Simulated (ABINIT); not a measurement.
# Single-point calculation, with input and output: C

C (3 atoms in the cell), computed with Kohn-Sham DFT of a periodic cell, PBE, JTH PAW PBE v2.0, no spin polarisation (ABINIT 10.8.3).

The structure was built on a prototype by a generator; it need not be a known phase.

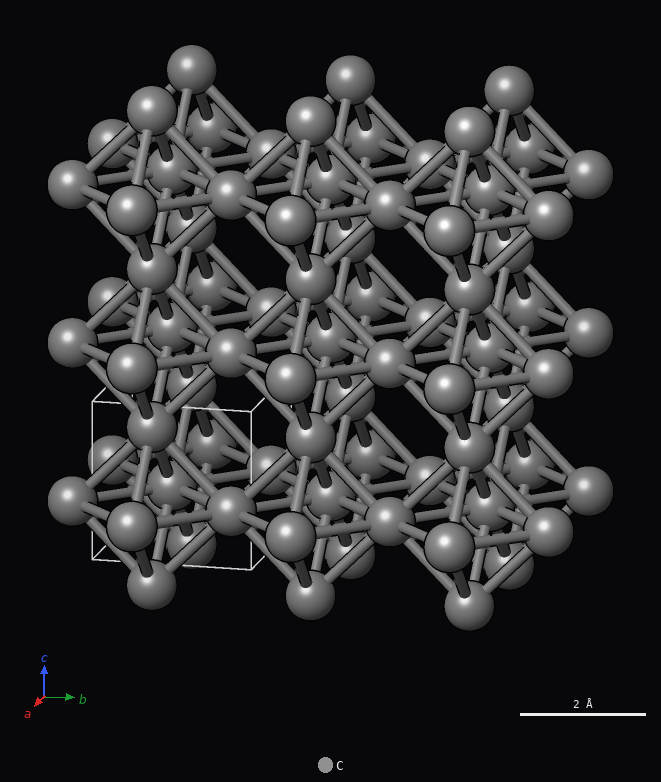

The structure as given in the input (ball-and-stick view of the cell of the calculation, repeated 2 × 3 × 3, seen slightly off an axis). Near neighbours in the crystal (not all of them lie inside the picture): C has 8 C at 1.85 Å.

## Input file
```python
import json, os
import numpy as np
from ase.units import GPa
from ase.calculators.abinit import Abinit, AbinitProfile
from ase.io import read

atoms = read('POSCAR')

profile = AbinitProfile(command='abinit', pp_paths=[os.path.abspath('pseudos')])
params = dict(
    pps='pawxml', xc='PBE',
    ecut=517.0163,
    pawecutdg=1034.0327,
    pawxcdev=0,
    kptopt=1,
    ngkpt=[10, 10, 10],
    nshiftk=1,
    shiftk=[0.0, 0.0, 0.0],
    ixc=11,
    nband=10,
    occopt=3,
    tsmear=0.05,
    nstep=100,
    tolvrs=1e-09,
    prtwf=0,
    prtden=0,
)

atoms.calc = Abinit(profile=profile, directory='run', **params)
energy = atoms.get_potential_energy()
forces = atoms.get_forces()
stress = atoms.get_stress()
print(f'energy {energy:.6f} eV')
print('forces (eV/A)')
print(np.round(forces, 5))
print('stress (GPa, Voigt, tension positive)', np.round(stress / GPa, 4))
json.dump(dict(energy=energy, forces=forces.tolist(), stress=stress.tolist(), cell=atoms.cell.tolist(), frac=atoms.get_scaled_positions(wrap=False).tolist()), open('results.json', 'w'))
```

## File POSCAR
```
C
1.0
    2.6197200000      0.0000000000      0.0000000000
    0.0000000000      2.6197200000      0.0000000000
    0.0000000000      0.0000000000      2.6197200000
C
3
Direct
    0.0000000000      0.5000000000      0.5000000000
    0.5000000000      0.0000000000      0.5000000000
    0.5000000000      0.5000000000      0.0000000000
```

## File abinit.in
```
ecut 517.0163 eV
ixc 11
kptopt 1
natom 3
nband 10
ngkpt
10 10 10
nshiftk 1
nsppol 1
nstep 100
occopt 3
pawecutdg 1034.0327 eV
pawxcdev 0
prtden 0
prtwf 0
shiftk
0.0 0.0 0.0
tolvrs 1e-09
tsmear 0.05 eV
#Definition of the unit cell
acell
1.00000000000000 1.00000000000000 1.00000000000000 Angstrom
rprim
2.61972000000000 0.00000000000000 0.00000000000000
0.00000000000000 2.61972000000000 0.00000000000000
0.00000000000000 0.00000000000000 2.61972000000000
chkprim 0 # Allow non-primitive cells
#Definition of the atom types
ntypat 1
znucl 6
#Enumerate different atomic species
typat
 1 1 1
pseudos "./pseudos/C.GGA_PBE-JTH.xml"
#Definition of the atoms
xcart
0.00000000000000 2.47527666318876 2.47527666318876
2.47527666318876 0.00000000000000 2.47527666318876
2.47527666318876 2.47527666318876 0.00000000000000
chkexit 1 # abinit.exit file in the running directory terminates after the current SCF
```

Hardware: 1 thread of Arm Neoverse V2, 24 GiB of memory available, shared host.

Launched with:
```bash
python run.py
```

## What the program printed
```
energy -458.220817 eV
forces (eV/A)
[[-0. -0. -0.]
 [-0. -0. -0.]
 [-0. -0. -0.]]
stress (GPa, Voigt, tension positive) [-2.0682 -2.0682 -2.0682  0.      0.      0.    ]
```

## Results in brief

```json
{"quantity": "outcome", "value": "converged"}
{"quantity": "space group (tolerance 0.01 Å)", "value": "Pm-3m (221)"}
{"quantity": "electrons treated", "value": "12"}
{"quantity": "free energy", "value": "−458.2207 eV"}
{"quantity": "Fermi energy", "value": "11.329 eV"}
{"quantity": "gap on the k-point mesh", "value": "none (metallic)"}
{"quantity": "pressure", "value": "2.07 GPa"}
{"quantity": "largest force (length of the vector)", "value": "under 0.001 eV/Å"}
{"quantity": "wall time", "value": "6.6 s"}
{"quantity": "peak memory", "value": "0.08 GiB"}
```
